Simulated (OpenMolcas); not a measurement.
**A workflow on CHFO (formyl fluoride)**

We compute the energy (HF/STO-3G), then the energy (CASSCF(2,2)/STO-3G), then a single-point energy (CASPT2(2,2)/STO-3G), then the energy (SC-NEVPT2(2,2)/STO-3G), then a single-point energy (MRCI(2,2)/STO-3G) of CHFO (formyl fluoride). 

The results are computed with OpenMolcas 26.06.

1 further run of the same task is left out (for a known fault of the program).

## Step 1: The system as given

The species is CHFO (4 atoms), meant as a singlet with charge 0. SMILES: `O=CF`. The shape is that of a PBE0-D4/def2-TZVP optimisation.

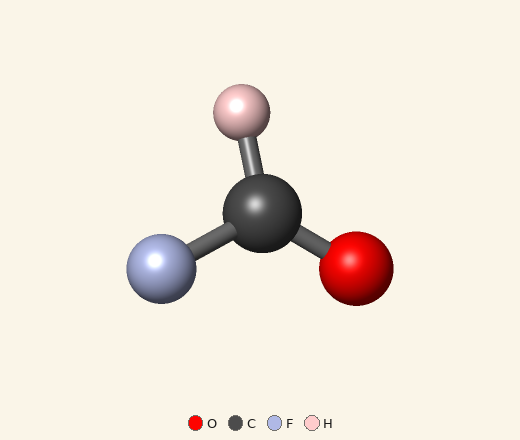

The structure, seen from a chosen angle (oxygen red, carbon dark grey, fluorine light blue, hydrogen pink).

## Step 2: The energy at HF/STO-3G (run 1)

mol.xyz

```xyz
4

O     -0.889340     0.201180     0.827740
C     -0.046400     0.067520     0.021620
F      0.585200    -1.091810    -0.181820
H      0.350540     0.823120    -0.667550
```

step1.inp

```
>>> EXPORT MOLCAS_PRINT=2
&GATEWAY
BasLib = $CurrDir
Coord = mol.xyz
Basis = STO-3G
Group = NoSym
&SEWARD
&SCF
PrOrbitals = 1 1
```

The basis set STO-3G is read from a file made from the Basis Set Exchange's data (not shown).

On the command line:

```
$ export MOLCAS_MEM=1860
$ pymolcas step1.inp > step1.log
```

Standard output:

```text
--- Start Module: gateway ---
[...]
--- Stop Module: gateway /rc=_RC_ALL_IS_WELL_ ---
--- Start Module: seward ---
[...]
      Basis functions           16
--- Stop Module: seward /rc=_RC_ALL_IS_WELL_ ---
--- Start Module: scf ---
[...]
       Convergence after  11 Iterations
[...]
::    Total SCF energy                               -209.8271434950
[...]
      Total spin, S                                     0.0000000000
[...]
      Total electronic charge=   24.000000
      Total            charge=   -0.000000
[...]
      Dipole Moment (debye):
      Origin of the operator (angstrom)=   -0.0690   -0.3309    0.1952
                   X=  7.7660E-01               Y=  6.5813E-01               Z= -1.0382E+00           Total=  1.4540E+00
      Quadrupole Moment (debye*angstrom):
[...]
--- Stop Module: scf /rc=_RC_ALL_IS_WELL_ ---
[...]
```

Wall time 1.7 s (1 thread of Arm Neoverse V1, shared host); peak memory 0.37 GiB.

## Step 3: A single-point energy at CASSCF(2,2)/STO-3G (run 2)

mol.xyz is that of step 2.

step2.inp

```
&gateway
baslib = $CurrDir
coord = mol.xyz
basis = STO-3G
group = NoSym
&seward
&rasscf
fileorb = $CurrDir/step1.ScfOrb
spin = 1
nactel = 2 0 0
inactive = 11
ras2 = 2
orblisting = Nothing
```

The basis set STO-3G is read from a file made from the Basis Set Exchange's data (not shown).

On the command line:

```
$ export MOLCAS_MEM=1860
$ pymolcas step2.inp > step2.log
```

Standard output:

```text
--- Start Module: gateway ---
[...]
--- Stop Module: gateway /rc=_RC_ALL_IS_WELL_ ---
--- Start Module: seward ---
[...]
      Basis functions           16
--- Stop Module: seward /rc=_RC_ALL_IS_WELL_ ---
--- Start Module: rasscf ---
[...]
      Number of active orbitals                  2
[...]
      Spin quantum number                      0.0
[...]
      Active orbitals                            2
[...]
      Number of CSFs                             3
[...]
      Number of root(s) required                 1
[...]
      Convergence after 41 iterations
[...]
      printout of CI-coefficients larger than  0.05 for root  1
      energy=    -209.871009
      conf/sym  11     Coeff  Weight
             1  20   0.97427 0.94920
             3  02  -0.22539 0.05080
      Natural orbitals and occupation numbers for root  1
      sym 1:   1.898401   0.101599
      ************************************************************************************************************************
      *                                                    Final results                                                     *
[...]
::    RASSCF root number  1 Total energy:   -209.87100884
[...]
      Total electronic charge=   24.000000
      Total            charge=   -0.000000
[...]
      Dipole Moment (debye):
      Origin of the operator (angstrom)=   -0.0690   -0.3309    0.1952
                   X=  5.6057E-01               Y=  7.0847E-01               Z= -8.3763E-01           Total=  1.2320E+00
      Quadrupole Moment (debye*angstrom):
[...]
--- Stop Module: rasscf /rc=_RC_ALL_IS_WELL_ ---
[...]
```

It took 2.3 s on 1 thread of Arm Neoverse V1, shared host; peak memory 0.37 GiB.

## Step 4: The energy at CASPT2(2,2)/STO-3G (run 3)

mol.xyz is that of step 3.

step3.input

```
&gateway
 baslib = $CurrDir
 coord = mol.xyz
 basis = STO-3G
 group = NoSym

&seward

&rasscf
 fileorb = $CurrDir/step2.RasOrb
 spin = 1
 nactel = 2 0 0
 inactive = 11
 ras2 = 2
 orblisting = Nothing

&caspt2
 imaginary = 0.1
 frozen = 3
```

The basis set STO-3G is read from a file made from the Basis Set Exchange's data (not shown).

On the command line:

```
$ export MOLCAS_MEM=1860
$ pymolcas step3.input > step3.log
```

Standard output:

```text
--- Start Module: gateway ---
[...]
--- Stop Module: gateway /rc=_RC_ALL_IS_WELL_ ---
[...]
      Basis functions           16
[...]
--- Start Module: rasscf ---
[...]
      Number of active orbitals                  2
[...]
      Spin quantum number                      0.0
[...]
      Active orbitals                            2
[...]
      Number of CSFs                             3
[...]
      Number of root(s) required                 1
[...]
      Convergence after  4 iterations
[...]
      printout of CI-coefficients larger than  0.05 for root  1
      energy=    -209.871009
      conf/sym  11     Coeff  Weight
             1  20   0.97427 0.94920
             3  02  -0.22539 0.05080
      Natural orbitals and occupation numbers for root  1
      sym 1:   1.898401   0.101599
      ************************************************************************************************************************
      *                                                    Final results                                                     *
[...]
::    RASSCF root number  1 Total energy:   -209.87100884
[...]
      Total electronic charge=   24.000000
      Total            charge=   -0.000000
[...]
      Dipole Moment (debye):
      Origin of the operator (angstrom)=   -0.0690   -0.3309    0.1952
                   X=  5.6060E-01               Y=  7.0844E-01               Z= -8.3766E-01           Total=  1.2320E+00
      Quadrupole Moment (debye*angstrom):
[...]
--- Stop Module: rasscf /rc=_RC_ALL_IS_WELL_ ---
--- Start Module: caspt2 ---
[...]
      E2 (Variational):          -0.0878699623
      Total energy:            -209.9588787994
[...]
      Reference weight:           0.96645
[...]
::    CASPT2 Root  1     Total energy:   -209.95887880
[...]
--- Stop Module: caspt2 /rc=_RC_ALL_IS_WELL_ ---
[...]
```

Wall time 1.7 s (1 thread of Arm Neoverse V1, shared host); peak memory 0.37 GiB.

## Step 5: The energy at SC-NEVPT2(2,2)/STO-3G (run 4)

mol.xyz is that of step 4.

step4.inp

```
>>> EXPORT MOLCAS_PRINT=2

&gateway
  baslib = $CurrDir
  coord = mol.xyz
  basis = STO-3G
  group = NoSym

&seward

&rasscf
  fileorb = $CurrDir/step2.RasOrb
  spin = 1
  nactel = 2 0 0
  inactive = 11
  ras2 = 2
  orblisting = Nothing

&caspt2
  sc-nevpt2
  frozen = 3
```

The basis set STO-3G is read from a file made from the Basis Set Exchange's data (not shown).

On the command line:

```
$ export MOLCAS_MEM=1860
$ pymolcas step4.inp > step4.log
```

Standard output:

```text
--- Start Module: gateway ---
[...]
--- Stop Module: gateway /rc=_RC_ALL_IS_WELL_ ---
[...]
      Basis functions           16
[...]
--- Start Module: rasscf ---
[...]
      Number of active orbitals                  2
[...]
      Spin quantum number                      0.0
[...]
      Active orbitals                            2
[...]
      Number of CSFs                             3
[...]
      Number of root(s) required                 1
[...]
      Convergence after  4 iterations
[...]
      printout of CI-coefficients larger than  0.05 for root  1
      energy=    -209.871009
      conf/sym  11     Coeff  Weight
             1  20   0.97427 0.94920
             3  02  -0.22539 0.05080
      Natural orbitals and occupation numbers for root  1
      sym 1:   1.898401   0.101599
      ************************************************************************************************************************
      *                                                    Final results                                                     *
[...]
::    RASSCF root number  1 Total energy:   -209.87100884
[...]
      Total electronic charge=   24.000000
      Total            charge=   -0.000000
[...]
      Dipole Moment (debye):
      Origin of the operator (angstrom)=   -0.0690   -0.3309    0.1952
                   X=  5.6060E-01               Y=  7.0844E-01               Z= -8.3766E-01           Total=  1.2320E+00
      Quadrupole Moment (debye*angstrom):
[...]
--- Stop Module: rasscf /rc=_RC_ALL_IS_WELL_ ---
--- Start Module: caspt2 ---
[...]
      E2 (Variational):          -0.0895553093
[...]
      E2 (Variational):          -0.0894603589
      Total energy:            -209.9604691961
[...]
      Reference weight:           0.96509
[...]
::    SC-NEVPT2 Root  1     Total energy:   -209.96046920
[...]
--- Stop Module: caspt2 /rc=_RC_ALL_IS_WELL_ ---
[...]
```

Wall time 1.6 s (1 thread of Arm Neoverse V1, shared host); peak memory 0.37 GiB.

## Step 6: The energy at MRCI(2,2)/STO-3G (run 5)

mol.xyz is that of step 5.

step5.input

```
* CHFO MRCI

&gateway
 baslib=$CurrDir
 coord=mol.xyz
 basis=STO-3G
 group=NoSym

&seward

&rasscf
 fileorb=$CurrDir/step2.RasOrb
 spin=1
 nactel=2 0 0
 inactive=11
 ras2=2
 orblisting=Nothing

&motra
 lumorb
 frozen=3

&guga
 electrons=18
 spin=1
 inactive=8
 active=2
 ciall=1

&mrci
 sdci
```

The basis set STO-3G is read from a file made from the Basis Set Exchange's data (not shown).

On the command line:

```
$ export MOLCAS_MEM=1860
$ pymolcas step5.input > step5.log
```

Standard output:

```text
--- Start Module: gateway ---
[...]
--- Stop Module: gateway /rc=_RC_ALL_IS_WELL_ ---
[...]
      Basis functions           16
[...]
      Number of active orbitals                  2
[...]
      Spin quantum number                      0.0
[...]
      Active orbitals                            2
[...]
      Number of CSFs                             3
[...]
      Number of root(s) required                 1
[...]
      Convergence after  4 iterations
[...]
      printout of CI-coefficients larger than  0.05 for root  1
      energy=    -209.871009
      conf/sym  11     Coeff  Weight
             1  20   0.97427 0.94920
             3  02  -0.22539 0.05080
      Natural orbitals and occupation numbers for root  1
      sym 1:   1.898401   0.101599
      ************************************************************************************************************************
      *                                                    Final results                                                     *
[...]
::    RASSCF root number  1 Total energy:   -209.87100884
[...]
      Dipole Moment (debye):
      Origin of the operator (angstrom)=   -0.0690   -0.3309    0.1952
                   X=  5.6060E-01               Y=  7.0844E-01               Z= -8.3766E-01           Total=  1.2320E+00
      Quadrupole Moment (debye*angstrom):
[...]
--- Start Module: guga ---
[...]
--- Stop Module: guga /rc=_RC_ALL_IS_WELL_ ---
[...]
       (But an ACPF correction will be computed)
       USE THE DEFAULT ACPF G-VALUE GFAC=  0.11111111111111110
[...]
                      CI ENERGY:  -209.98006269
[...]
                ACPF CORRECTION:    -0.00608155
[...]
      Total electronic charge=   24.000000
      Total            charge=   -0.000000
[...]
     ACPF CORRECTION:     -0.00608155
[...]
  CI State   1     Total energy:   -209.98006269     QDav:     -0.00688977     QACPF:     -0.00608155
[...]
```

Wall time 1.9 s (1 thread of Arm Neoverse V1, shared host); peak memory 0.37 GiB.

## Step 7: Summary of results

| quantity | value |
| --- | --- |
| run 1, HF/STO-3G: total energy | -209.82714 Eh |
| run 1, HF/STO-3G: dipole moment | 1.45 D |
| run 1, HF/STO-3G: HOMO energy | -10.52 eV |
| run 1, HF/STO-3G: LUMO energy | 7.90 eV |
| run 1, HF/STO-3G: HOMO–LUMO gap | 18.42 eV |
| run 2, CASSCF(2,2)/STO-3G: total energy | -209.87101 Eh |
| run 2, CASSCF(2,2)/STO-3G: dipole moment (CASSCF density) | 1.23 D |
| run 3, CASPT2(2,2)/STO-3G: total energy | -209.95888 Eh |
| run 3, CASPT2(2,2)/STO-3G: dipole moment (CASSCF density) | 1.23 D |
| run 4, SC-NEVPT2(2,2)/STO-3G: total energy | -209.96047 Eh |
| run 4, SC-NEVPT2(2,2)/STO-3G: dipole moment (CASSCF density) | 1.23 D |
| run 5, MRCI(2,2)/STO-3G: total energy | -209.98006 Eh |
| run 5, MRCI(2,2)/STO-3G: dipole moment (CASSCF density) | 1.23 D |
